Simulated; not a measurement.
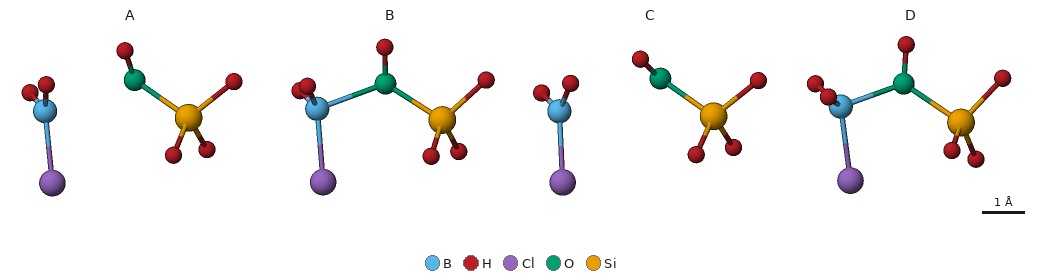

4 geometries from one relaxation of BSiH6OCl, in shuffled order. The picture is a ball-and-stick view, seen face on.

The run was meant to prepare an end point of a later path (reaction) calculation, from a guessed geometry; whether the relaxed structure still is that end point isn't judged here.

Level of theory: RKS PBE0/6-31G*. Set-up: no spin polarisation; force threshold 0.03 eV/Å; at most 50 steps.

Order the frames from highest to lowest energy.

C, A, B, D. They are steps 0, 3, 5, 13, at +50.9 kJ/mol, +38.7 kJ/mol, +20.2 kJ/mol relative to the last. The largest move after the best rigid fit is that of the Cl atom, 0.81 Å. Largest moves by element: Cl 0.81 Å, B 0.54 Å, H 0.54 Å, O 0.45 Å, Si 0.35 Å. Some distances before and after: B–O 2.603 → 1.641 Å, Cl–Si 4.017 → 3.097 Å, B–Si 3.771 → 2.968 Å, B–Cl 1.746 → 1.847 Å. New bonds form, among them: B–O (2.60 → 1.64 Å). Bond angles that change, for instance: O–Si–H 111.1° → 100.3°, Cl–B–H 119.1° → 113.4°, H–B–Cl 117.8° → 112.3°. Among other motions, groups turn about O–Si by about 50°. The energy falls by 50.9 kJ/mol in 13 geometry steps. Largest force component: 0.81 eV/Å at the start, 0.026 eV/Å at the end.

Timing: the PBE0/6-31G* relaxation behind this (10 atoms in its input) took 64 s (wall time) on one thread of Arm Neoverse V1, with a peak memory of 0.16 GiB. The command was `dft run input.yaml --threads 1 --pin off --max-ram 2048MiB --backend cpu --events-out ev --progress --plain --runs-dir out`. The host was shared, so the time is rough. The program was a development build.
